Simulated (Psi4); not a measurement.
# BLYP/6-311+G(d,p) run of CH5MgN (SMILES [CH3][Mg][NH2])

What is the vertical electron affinity of CH5MgN at BLYP/6-311+G**? 

The calculation is run with Psi4 1.11.

### 1 Starting point

CH5MgN: 8 atoms, total charge 0, spin state singlet. As SMILES, `[CH3][Mg][NH2]`. The shape comes from GFN1-xTB, which is rough for such elements, and wasn't checked as a minimum.

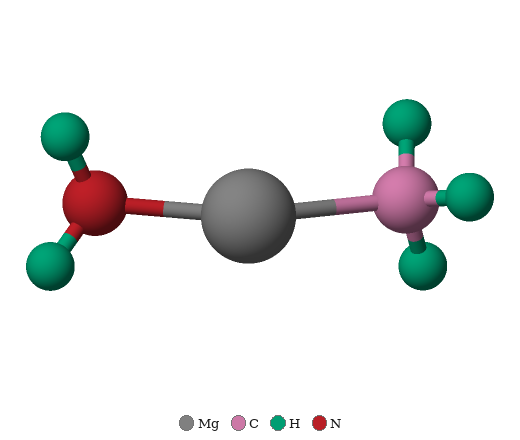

Viewed from a chosen angle; magnesium grey, carbon pink, hydrogen teal, nitrogen red.

### 2 Energy and forces at BLYP/6-311+G(d,p)

input.json

```json
{
 "schema_name": "qcschema_input",
 "schema_version": 1,
 "molecule": {
  "schema_name": "qcschema_molecule",
  "schema_version": 2,
  "symbols": ["Mg", "C", "H", "H", "H", "N", "H", "H"],
  "geometry": [-0.26715058, 0.75127952, -0.67863845, -0.01315249, 0.08396053, 3.20172518, 0.1869695, 1.76092239, 4.37530179, 1.64895612, -1.11110227, 3.46966945, -1.67968307, -0.95835571, 3.8239175, -0.03095371, -0.55397321, -4.05869708, 1.5945887, 0.02815692, -4.89800004, -1.43957446, -0.00090707, -5.23527836],
  "molecular_charge": 0,
  "molecular_multiplicity": 1,
  "fix_symmetry": "c1",
  "fix_com": true,
  "fix_orientation": true
 },
 "driver": "gradient",
 "model": {
  "method": "blyp",
  "basis": "6-311+G**"
 },
 "keywords": {
  "puream": true,
  "e_convergence": 1e-09,
  "d_convergence": 1e-08,
  "scf_type": "pk",
  "dft_radial_points": 99,
  "dft_spherical_points": 590,
  "scf_properties": ["LOWDIN_CHARGES", "MAYER_INDICES", "DIPOLE"]
 }
}
```

Command:

```sh
$ psi4 --qcschema input.json -n 1 --memory 1600MB
```

stdout, cut to the lines that bear on the results:

```text
[...]
  Running in c1 symmetry.
[...]
  Nuclear repulsion =   81.281132020206144
[...]
  Multiplicity = 1
[...]
  Nalpha       = 15
  Nbeta        = 15
[...]
    Number of basis functions: 104
[...]
   @RKS iter   1:  -294.79584627503419    2.19810e-01   1.54852e-02 ADIIS/DIIS
[...]
   @RKS iter  13:  -295.94412809960818   -5.68434e-14   2.15685e-09 DIIS
[...]
    Orbital Energies [Eh]
    ---------------------
    Doubly Occupied:
       1A    -46.217602     2A    -13.941009     3A     -9.857374
       4A     -2.896994     5A     -1.699510     6A     -1.697958
       7A     -1.689348     8A     -0.708136     9A     -0.578864
      10A     -0.384222    11A     -0.327465    12A     -0.326395
      13A     -0.281531    14A     -0.211224    15A     -0.185588
[...]
  @RKS Final Energy:  -295.94412809960818
   => Energetics <=
    Nuclear Repulsion Energy =             81.2811320202061438
    One-Electron Energy =                -570.4183591043885144
    Two-Electron Energy =                 223.9132197336307115
    DFT Exchange-Correlation Energy =     -30.7201207490565125
    Empirical Dispersion Energy =           0.0000000000000000
    VV10 Nonlocal Energy =                  0.0000000000000000
    Total Energy =                       -295.9441280996081787
[...]
 Multipole Moments:
 ------------------------------------------------------------------------------------
     Multipole            Electronic (a.u.)      Nuclear  (a.u.)        Total (a.u.)
 ------------------------------------------------------------------------------------
 L = 1.  Multiply by 2.5417464519 to convert [e a0] to [Debye]
 Dipole X            :          3.0504921           -3.1901411           -0.1396490
 Dipole Y            :         -4.4005796            5.3600192            0.9594396
 Dipole Z            :         15.6955353          -15.8085795           -0.1130442
 Magnitude           :                                                    0.9761174
[...]
  -Total Gradient:
     Atom            X                  Y                   Z
    ------   -----------------  -----------------  -----------------
       1       -0.000042781957     0.005025973157    -0.010286088463
       2        0.000982987118    -0.005407769273     0.003427368579
       3       -0.000700869323    -0.004680104873    -0.005069206405
       4       -0.004184987326     0.003582057508    -0.002010758214
       5        0.004377342706     0.003391407976    -0.002859247758
       6        0.001107184625    -0.003888573899    -0.002017679205
       7       -0.007557439600     0.001015641805     0.008939953246
       8        0.006016371496     0.000947123809     0.009864889052
[...]
```

The result, in JSON:

```text
{
 "driver": "gradient",
 "model": {
  "method": "blyp",
  "basis": "6-311+G**"
 },
 "success": true,
 "return_result": [-4.278195702207832e-05, 0.005025973156647129, -0.010286088462540508, 0.0009829871175524897, -0.005407769272855745, 0.00342736857925513, -0.000700869322607562, -0.004680104872755164, -0.0050692064054951025, -0.004184987325620837, 0.0035820575080787453, -0.0020107582137779897, 0.004377342706281734, 0.003391407976283789, -0.002859247757642583, 0.0011071846249719602, -0.0038885738992458507, -0.00201767920477941, -0.007557439599607252, 0.001015641804597886, 0.00893995324607609, 0.006016371495706829, 0.0009471238091291329, 0.009864889051844489],
 "properties": {
  "calcinfo_nbasis": 104,
  "calcinfo_nmo": 104,
  "calcinfo_nalpha": 15,
  "calcinfo_nbeta": 15,
  "calcinfo_natom": 8,
  "nuclear_repulsion_energy": 81.28113202020614,
  "return_energy": -295.9441280996082,
  "return_gradient": [-4.278195702207832e-05, 0.005025973156647129, -0.010286088462540508, 0.0009829871175524897, -0.005407769272855745, 0.00342736857925513, -0.000700869322607562, -0.004680104872755164, -0.0050692064054951025, -0.004184987325620837, 0.0035820575080787453, -0.0020107582137779897, 0.004377342706281734, 0.003391407976283789, -0.002859247757642583, 0.0011071846249719602, -0.0038885738992458507, -0.00201767920477941, -0.007557439599607252, 0.001015641804597886, 0.00893995324607609, 0.006016371495706829, 0.0009471238091291329, 0.009864889051844489],
  "scf_one_electron_energy": -570.4183591043885,
  "scf_two_electron_energy": 223.9132197336307,
  "scf_xc_energy": -30.720120749056512,
  "scf_dipole_moment": [-0.13964902633605858, 0.9594395931950297, -0.1130442417470281],
  "scf_total_energy": -295.9441280996082,
  "scf_total_gradient": [-4.278195702207832e-05, 0.005025973156647129, -0.010286088462540508, 0.0009829871175524897, -0.005407769272855745, 0.00342736857925513, -0.000700869322607562, -0.004680104872755164, -0.0050692064054951025, -0.004184987325620837, 0.0035820575080787453, -0.0020107582137779897, 0.004377342706281734, 0.003391407976283789, -0.002859247757642583, 0.0011071846249719602, -0.0038885738992458507, -0.00201767920477941, -0.007557439599607252, 0.001015641804597886, 0.00893995324607609, 0.006016371495706829, 0.0009471238091291329, 0.009864889051844489],
  "scf_iterations": 13
 }
}
```

Wall time 51 s (1 thread of AMD EPYC, shared host); peak memory 0.71 GiB.

### 3 The doublet anion at the same level

run.py

```python
import psi4

psi4.set_memory(1600000000)
psi4.set_num_threads(1)
psi4.core.set_output_file('ch5mgn.out', False)

molecule = psi4.geometry("""
-1 2
Mg    -0.26715058     0.75127952    -0.67863845
C     -0.01315249     0.08396053     3.20172518
H      0.18696950     1.76092239     4.37530179
H      1.64895612    -1.11110227     3.46966945
H     -1.67968307    -0.95835571     3.82391750
N     -0.03095371    -0.55397321    -4.05869708
H      1.59458870     0.02815692    -4.89800004
H     -1.43957446    -0.00090707    -5.23527836
units bohr
symmetry c1
no_reorient
no_com
""")

psi4.set_options({
    'basis': '6-311+G**',
    'reference': 'uks',
    'puream': True,
    'e_convergence': 1e-09,
    'd_convergence': 1e-08,
    'scf_type': 'pk',
    'dft_radial_points': 99,
    'dft_spherical_points': 590,
    'maxiter': 200,
})

energy_value, wavefunction = psi4.gradient('blyp', molecule=molecule, return_wfn=True)
print('gradient / Eh bohr^-1')
print(energy_value.np.round(6))
print(f'energy = {wavefunction.energy():.10f} Eh')
```

Command:

```sh
$ python run.py
```

ch5mgn.out, cut to the lines that bear on the results:

```text
[...]
  Running in c1 symmetry.
[...]
  Nuclear repulsion =   81.281132020206144
[...]
  Multiplicity = 2
[...]
  Nalpha       = 16
  Nbeta        = 15
[...]
    Number of basis functions: 104
[...]
   @UKS iter   1:  -294.62882203059428    3.86834e-01   1.62108e-02 ADIIS/DIIS
[...]
   @UKS iter  15:  -295.94846950890383   -3.58114e-12   4.55780e-09 DIIS
[...]
   @S^2 Observed:                7.506346007E-01
[...]
  @UKS Final Energy:  -295.94846950890383
   => Energetics <=
    Nuclear Repulsion Energy =             81.2811320202061438
    One-Electron Energy =                -574.8897413061135921
    Two-Electron Energy =                 228.4880187364780113
    DFT Exchange-Correlation Energy =     -30.8278789594744147
    Empirical Dispersion Energy =           0.0000000000000000
    VV10 Nonlocal Energy =                  0.0000000000000000
    Total Energy =                       -295.9484695089038269
[...]
 Multipole Moments:
 ------------------------------------------------------------------------------------
     Multipole            Electronic (a.u.)      Nuclear  (a.u.)        Total (a.u.)
 ------------------------------------------------------------------------------------
 L = 1.  Multiply by 2.5417464519 to convert [e a0] to [Debye]
 Dipole X            :          3.6607664           -3.1901411            0.4706254
 Dipole Y            :         -6.9345037            5.3600192           -1.5744845
 Dipole Z            :         16.7291895          -15.8085795            0.9206100
 Magnitude           :                                                    1.8836169
[...]
  -Total Gradient:
     Atom            X                  Y                   Z
    ------   -----------------  -----------------  -----------------
       1        0.004092666959    -0.010913948614    -0.008411749000
       2       -0.000646261738     0.000151068394     0.001035135749
       3       -0.000718433529    -0.006917328010    -0.004247279494
       4       -0.006909059475     0.005936327935    -0.004191031009
       5        0.006693058123     0.005096091584    -0.004323048381
       6       -0.000705314249     0.009494013076     0.003024437208
       7       -0.009005875924    -0.001157993146     0.008522183566
       8        0.007195862521    -0.001694009719     0.008577067612
[...]
```

Standard output:

```text
gradient / Eh bohr^-1
[[ 0.004093 -0.010914 -0.008412]
 [-0.000646  0.000151  0.001035]
 [-0.000718 -0.006917 -0.004247]
 [-0.006909  0.005936 -0.004191]
 [ 0.006693  0.005096 -0.004323]
 [-0.000705  0.009494  0.003024]
 [-0.009006 -0.001158  0.008522]
 [ 0.007196 -0.001694  0.008577]]
energy = -295.9484695089 Eh
```

Wall time 89 s (1 thread of AMD EPYC, shared host); peak memory 0.71 GiB.

### 4 Results

At BLYP/6-311+G**:

| quantity | value |
| --- | --- |
| singlet CH5MgN: total energy | -295.94413 Eh |
| singlet CH5MgN: dipole moment | 2.48 D |
| singlet CH5MgN: HOMO energy | -5.05 eV |
| singlet CH5MgN: LUMO energy | -1.83 eV |
| singlet CH5MgN: HOMO–LUMO gap | 3.22 eV |
| singlet CH5MgN: largest force on an atom | 0.604 eV/Å |
| doublet anion: total energy | -295.94847 Eh |
| doublet anion: HOMO energy (highest over α and β) | 1.42 eV |
| doublet anion: LUMO energy (lowest over α and β) | 1.79 eV |
| doublet anion: ⟨S²⟩ | 0.751 |
| doublet anion: largest force on an atom | 0.739 eV/Å |
| vertical electron affinity (to the doublet anion) | 0.118 eV |

In words: At fixed nuclei the extra electron is bound by 0.12 eV (2.7 kcal/mol). The largest force (singlet CH5MgN) is 0.60 eV/Å: the shape isn't a stationary point for this species at this level. The HOMO of this anion lies above zero, so its frontier levels hang on the basis. The HOMO (doublet anion) lies at positive energy, 1.42 eV, as semi-local functionals often give for anions: either the electron is unbound or self-interaction and a compact basis push the level up; values depend on the basis.
